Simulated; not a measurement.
# Work function of 2H-WS₂ under Ta₂CF₂ MXene

2H-WS₂ under Ta₂CF₂ MXene between vacuum on both sides (PBE-D3(BJ), 18 × 18 k-points in the plane). The curve is the electrostatic potential energy of an electron, averaged over planes parallel to the surface; zero is the Fermi level.

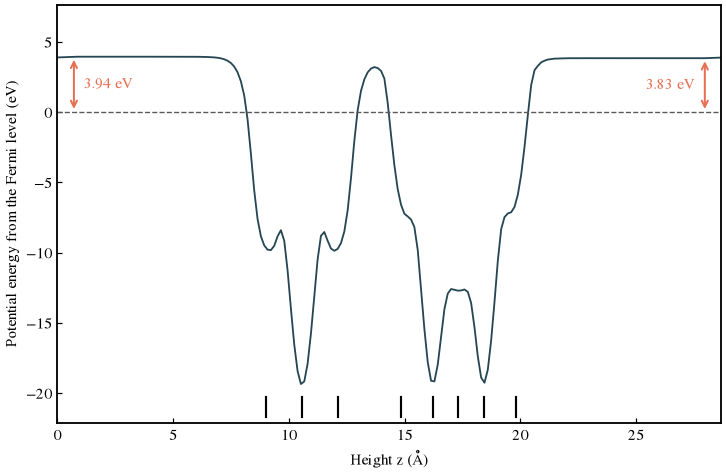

Away from the layers the potential is flat, and its height above the Fermi level is the work function: 3.83 eV on the upper face and 3.94 eV on the lower one. The difference of 0.11 eV is the step that the slab's dipole makes between its two sides. The ticks at the foot mark the eight atomic layers, 10.8 Å from the first to the last. Near the atoms the curve depends on how their cores are smoothed; only its flat parts count here. Both sheets share one cell in the plane, so at least one of them is strained.

Values given without a source come from calculations.

The run (SCF, bands and DOS, PBE-D3(BJ), Ta2WCS2F2, 8 atoms, k-mesh 18×18×1, cutoff 420 eV) took 45 s on 4 threads of Arm Neoverse V1, shared host.
